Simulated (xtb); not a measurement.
**One shape, several levels: doublet C2H3FS+**

Wanted: a comparison of 3 runs (GFN2-xTB, GFN0-xTB, GFN1-xTB) of doublet C2H3FS+. 

The results are computed with xtb 6.7.1.

## Step 1: The molecule

The species is C2H3FS+ (7 atoms), meant as a doublet with charge +1. SMILES of the parent species: `FCC=S`. Geometry: relaxed at GFN2-xTB. That shape belongs to the parent species and isn't relaxed for this state.

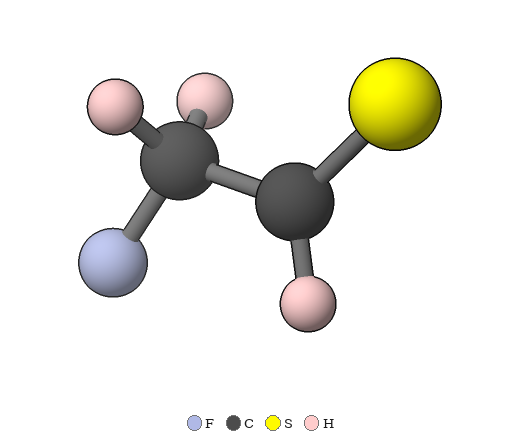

The structure, seen from a chosen angle (fluorine light blue, carbon dark grey, sulfur yellow, hydrogen pink).

## Step 2: Energy and gradient at GFN2-xTB (run 1)

Contents of struc.xyz:

```xyz
7
start
F     -1.24200     1.11251     0.43466
C     -0.02928     0.48027     0.43229
C      0.00578    -0.61849    -0.56790
S      1.30748    -1.52677    -0.84198
H      0.13869     0.09327     1.44629
H      0.73546     1.23761     0.21618
H     -0.91614    -0.77839    -1.11955
```

Started as:

```console
$ xtb struc.xyz --grad -c 1 -u 1 > out.txt
```

What it wrote:

```text
* xtb version 6.7.1
[...]
          :  # basis functions                  25          :
[...]
          :  # electrons                        23          :
[...]
          :  Hamiltonian                  GFN2-xTB          :
[...]
          :  net charge                          1          :
          :  unpaired electrons                  1          :
[...]
   *** convergence criteria satisfied after 12 iterations ***
[...]
         ::                     SUMMARY                     ::
         :::::::::::::::::::::::::::::::::::::::::::::::::::::
         :: total energy             -13.230792817535 Eh    ::
         :: gradient norm              0.030773698739 Eh/a0 ::
         :: HOMO-LUMO gap              2.101003307871 eV    ::
         ::.................................................::
         :: SCC energy               -13.336123964453 Eh    ::
         :: -> isotropic ES            0.127584219492 Eh    ::
         :: -> anisotropic ES         -0.005590250274 Eh    ::
         :: -> anisotropic XC          0.000606157725 Eh    ::
         :: -> dispersion             -0.002681628826 Eh    ::
         :: repulsion energy           0.105331146918 Eh    ::
         :: add. restraining           0.000000000000 Eh    ::
         :: total charge               1.000000000000 e     ::
         :::::::::::::::::::::::::::::::::::::::::::::::::::::
[...]
        12        1.0000           -0.6389755             -17.3874 (HOMO)
        13                         -0.5617651             -15.2864 (LUMO)
[...]
          | TOTAL ENERGY              -13.230792817535 Eh   |
          | GRADIENT NORM               0.030773698739 Eh/α |
          | HOMO-LUMO GAP               2.101003307871 eV   |
           -------------------------------------------------
[...]
```

Standard error:

```text
normal termination of xtb
```

Run time: 0.038 s. Hardware: 1 thread of Intel Xeon Platinum 8488C (Sapphire Rapids), shared host.

## Step 3: Energy and gradient at GFN0-xTB (run 2)

Contents of geom.xyz:

```xyz
7
C2H3FS
F     -1.24200     1.11251     0.43466
C     -0.02928     0.48027     0.43229
C      0.00578    -0.61849    -0.56790
S      1.30748    -1.52677    -0.84198
H      0.13869     0.09327     1.44629
H      0.73546     1.23761     0.21618
H     -0.91614    -0.77839    -1.11955
```

Started as:

```console
$ xtb geom.xyz -c 1 -u 1 --gfn 0 --grad | tee out.txt
```

What it wrote:

```text
* xtb version 6.7.1
[...]
          :  # basis functions                  28          :
[...]
          :  # electrons                        23          :
[...]
 Zeroth order Hamiltonian       ...        0 min,  0.000 sec ( 12.714%)
[...]
         ::                     SUMMARY                     ::
         :::::::::::::::::::::::::::::::::::::::::::::::::::::
         :: total energy             -11.160034245835 Eh    ::
         :: gradient norm              0.041166054659 Eh/a0 ::
         :: HOMO-LUMO gap              2.166211936222 eV    ::
         ::.................................................::
         :: H0 energy                -12.657977769250 Eh    ::
         :: repulsion energy           0.111990513116 Eh    ::
         :: electrostat energy         1.399833216514 Eh    ::
         :: -> Gsolv                   0.000000000000 Eh    ::
         ::    -> Gsasa                0.000000000000 Eh    ::
         ::    -> Gshift               0.000000000000 Eh    ::
         :: dispersion energy         -0.001163939984 Eh    ::
         :: short-range corr.         -0.012716266230 Eh    ::
         :: add. restraining           0.000000000000 Eh    ::
         :: total charge               1.000000000000 e     ::
         :::::::::::::::::::::::::::::::::::::::::::::::::::::
[...]
        12        1.0000           -0.3950114             -10.7488 (HOMO)
        13                         -0.3154046              -8.5826 (LUMO)
[...]
          | TOTAL ENERGY              -11.160034245835 Eh   |
          | GRADIENT NORM               0.041166054659 Eh/α |
          | HOMO-LUMO GAP               2.166211936222 eV   |
           -------------------------------------------------
[...]
```

Standard error:

```text
normal termination of xtb
```

Run time: 0.038 s. Hardware: 1 thread of Intel Xeon Platinum 8488C (Sapphire Rapids), shared host.

## Step 4: Energy and forces at GFN1-xTB (run 3)

Contents of .CHRG:

```
1
```

Contents of .UHF:

```
1
```

Contents of mol.xyz:

```xyz
7

F     -1.24200000     1.11251000     0.43466000
C     -0.02928000     0.48027000     0.43229000
C      0.00578000    -0.61849000    -0.56790000
S      1.30748000    -1.52677000    -0.84198000
H      0.13869000     0.09327000     1.44629000
H      0.73546000     1.23761000     0.21618000
H     -0.91614000    -0.77839000    -1.11955000
```

Started as:

```console
$ xtb mol.xyz --json --gfn 1 --grad > mol.out 2> xtb.err
```

What it wrote:

```text
* xtb version 6.7.1
[...]
          :  # basis functions                  28          :
[...]
          :  # electrons                        23          :
[...]
          :  Hamiltonian                  GFN1-xTB          :
[...]
          :  net charge                          1          :
          :  unpaired electrons                  1          :
[...]
   *** convergence criteria satisfied after 12 iterations ***
[...]
         ::                     SUMMARY                     ::
         :::::::::::::::::::::::::::::::::::::::::::::::::::::
         :: total energy             -14.061312988936 Eh    ::
         :: gradient norm              0.041492612672 Eh/a0 ::
         :: HOMO-LUMO gap              2.383133716218 eV    ::
         ::.................................................::
         :: SCC energy               -14.161543674551 Eh    ::
         :: -> electrostatic           0.166602024786 Eh    ::
         :: repulsion energy           0.102092282063 Eh    ::
         :: dispersion energy         -0.001861596448 Eh    ::
         :: halogen bond corr.         0.000000000000 Eh    ::
         :: add. restraining           0.000000000000 Eh    ::
         :: total charge               1.000000000000 e     ::
         :::::::::::::::::::::::::::::::::::::::::::::::::::::
[...]
        12        1.0000           -0.7178831             -19.5346 (HOMO)
        13                         -0.6303045             -17.1515 (LUMO)
[...]
          | TOTAL ENERGY              -14.061312988936 Eh   |
          | GRADIENT NORM               0.041492612672 Eh/α |
          | HOMO-LUMO GAP               2.383133716218 eV   |
           -------------------------------------------------
[...]
```

Standard error:

```text
normal termination of xtb
```

Wall time 0.038 s (1 thread of Intel Xeon Platinum 8488C (Sapphire Rapids), shared host).

## Step 5: All runs side by side

| run | level | energy (Eh) | HOMO energy (eV) | LUMO energy (eV) | dispersion energy (kJ/mol) | wall time |
| --- | --- | --- | --- | --- | --- | --- |
| 1 | GFN2-xTB | -13.230793 | -17.39 | -15.29 | -7.04 | 0.038 s |
| 2 | GFN0-xTB | -11.160034 | -10.75 | -8.58 | -3.06 | 0.038 s |
| 3 | GFN1-xTB | -14.061313 | -19.53 | -17.15 | -4.89 | 0.038 s |

## Step 6: What came out

| quantity | value |
| --- | --- |
| run 3: total energy | -14.06131 Eh |
| run 3: HOMO energy (partly filled) | -19.53 eV |
| run 3: LUMO energy | -17.15 eV |
| run 3: dispersion energy | -4.89 kJ/mol |
| run 3: largest force on an atom | 1.468 eV/Å |

**Reading.** Force-field and semi-empirical energies have zeros of their own, so their totals don't compare. All runs together took 0.11 s, the longest 0.038 s.
